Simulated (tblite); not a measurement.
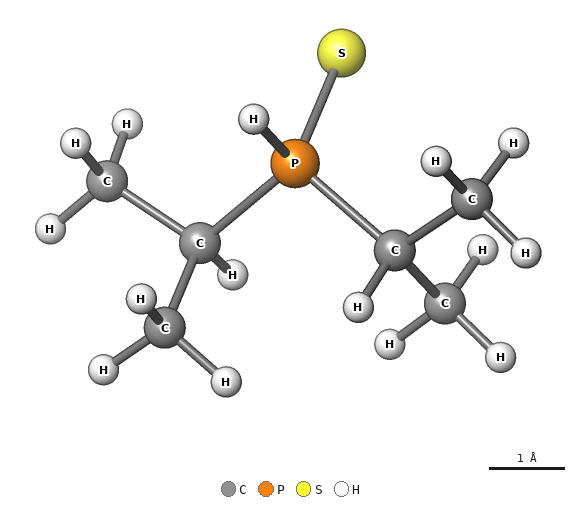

C6H15PS, before the relaxation. The picture is a ball-and-stick view, seen at a tilt.

All numbers below come from GFN2-xTB geometry optimisation, gas phase in tblite.

```xyz
23

C     2.6206   -0.6835   -0.9720
C     1.3633    0.1204   -0.5778
C     1.7665    1.1075    0.5270
P     0.0047   -1.0005   -0.0460
S    -0.5377   -2.3007   -1.3993
C    -1.3492    0.1242    0.4904
C    -1.8968    1.0002   -0.6323
C    -2.4687   -0.6403    1.1801
H     2.4055   -1.3397   -1.8193
H     3.4272   -0.0170   -1.2591
H     2.9512   -1.3125   -0.1450
H     1.0154    0.6701   -1.4427
H     2.6312    1.6977    0.2442
H     1.9822    0.5914    1.4593
H     0.9442    1.8282    0.7183
H     0.4373   -1.7577    1.0874
H    -0.9093    0.7830    1.2590
H    -2.3536    0.3856   -1.4179
H    -2.6597    1.6889   -0.2423
H    -1.0996    1.5970   -1.0798
H    -2.0798   -1.2639    1.9856
H    -3.2126    0.0432    1.6084
H    -2.9872   -1.2946    0.4838
```

Q: What does the optimiser find from here?

A: Over 60 geometry steps the energy falls by 0.254 eV. H16 moves most after the best rigid fit: 0.31 Å. By element the largest moves are H 0.31 Å, S 0.14 Å, P 0.13 Å, C 0.11 Å. Some distances before and after: P4–H16 1.430 → 1.406 Å, P4–S5 1.953 → 1.930 Å, C3–H15 1.110 → 1.088 Å, C1–C2 1.544 → 1.526 Å. Bond angles that change, for instance: S5–P4–H16 106.3° → 115.2°, C2–P4–H16 109.2° → 100.3°, C6–P4–H16 108.4° → 100.3°.

Final geometry:

```xyz
23

C     2.5640   -0.7711   -0.9441
C     1.4191    0.1721   -0.5864
C     1.8122    1.1438    0.5184
P    -0.0240   -0.8946   -0.1094
S    -0.5822   -2.1741   -1.4426
C    -1.3798    0.1947    0.5494
C    -1.9430    1.0241   -0.5963
C    -2.4338   -0.7242    1.1556
H     2.2476   -1.4750   -1.7130
H     3.4205   -0.2124   -1.3169
H     2.8751   -1.3390   -0.0671
H     1.1137    0.7195   -1.4878
H     2.7367    1.6521    0.2495
H     1.9778    0.6106    1.4538
H     1.0454    1.8985    0.6772
H     0.4580   -1.4500    1.0885
H    -0.9625    0.8422    1.3276
H    -2.2619    0.3639   -1.4031
H    -2.8034    1.6022   -0.2636
H    -1.1955    1.7128   -0.9893
H    -2.0049   -1.3254    1.9578
H    -3.2622   -0.1448    1.5592
H    -2.8218   -1.3990    0.3928
```

After the run, drawn alike:

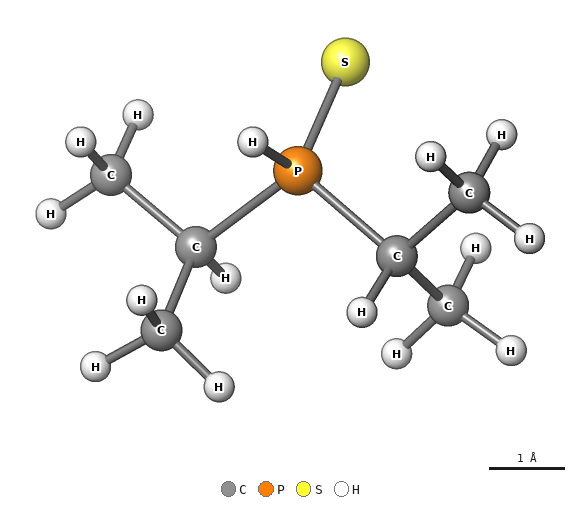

Cost: the GFN2-xTB geometry optimisation behind this (23 atoms in its input) took 0.45 s of wall time on one thread of Arm Neoverse V2, with a peak memory of 0.18 GiB. The host was shared with other jobs.
